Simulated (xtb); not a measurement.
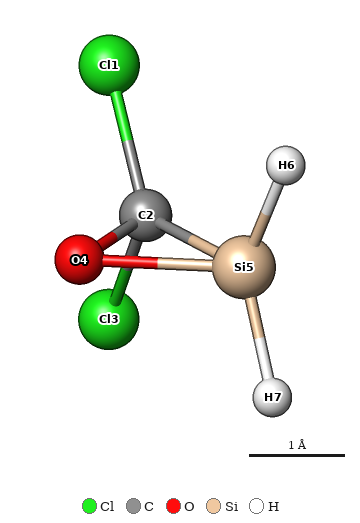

Figure 1. The input geometry (ball-and-stick view, seen at a tilt; atoms are numbered from 1 in the order of the input). Bond lengths as drawn: C–Cl 1.70 to 1.83 Å, C–O 1.41 Å, C–Si 1.86 Å, H–Si 1.39 to 1.41 Å and O–Si 1.76 Å.

**Run report: CH2Cl2OSi, calculation of the molecule and its ions**

CH2Cl2OSi, set up with GFN2-xTB, ALPB solvent methanol (xtb 6.7.1).

Input file (mol.json):
```
{
 "schema_name": "qcschema_molecule",
 "schema_version": 2,
 "symbols": [
  "Cl",
  "C",
  "Cl",
  "O",
  "Si",
  "H",
  "H"
 ],
 "geometry": [
  -1.10771966,
  -2.70570987,
  3.22133109,
  -0.09769506,
  -1.44106168,
  0.44079374,
  0.67442814,
  -4.12119977,
  -1.61431177,
  2.02973593,
  0.16127112,
  0.60502605,
  -0.49435991,
  1.83318363,
  -0.76118168,
  -1.68871785,
  3.39132329,
  0.97791815,
  0.23922988,
  2.28151926,
  -3.27506923
 ],
 "molecular_charge": 0,
 "molecular_multiplicity": 1
}
```

File xtb.inp:
```
$scc
   maxiterations=100
$end
```

Run as:
```bash
xtb mol.json --vipea --alpb methanol --etemp 2000 -I xtb.inp --parallel 1 > mol.out
```

Log:
```
* xtb version 6.7.1
########################################################################
[ERROR] Program stopped due to fatal error
-2- reading geometry input 'mol.json' failed
-1- JSON support not enabled
########################################################################
```

Standard error:
```
ERROR STOP
Error termination. Backtrace:
abnormal termination of xtb
```

Outcome:

- outcome: refused by the program
- hardware: 1 thread of Arm Neoverse V1, 24 GiB of memory available, shared host

Settings chosen away from the usual ones: method = gfn2-xtb; task = vipea; x = {"max_iter": 100, "etemp": 2000}; geo = {"prev": 1, "rattle": 0.05}; partner = rattled; sm = ALPB; solvent = methanol. The program refused the input.

Run time: the xtb run behind this (7 atoms in its input) lasted 0.02 s of wall time on one thread of Arm Neoverse V1. The machine was shared with other jobs, which can slow a run.
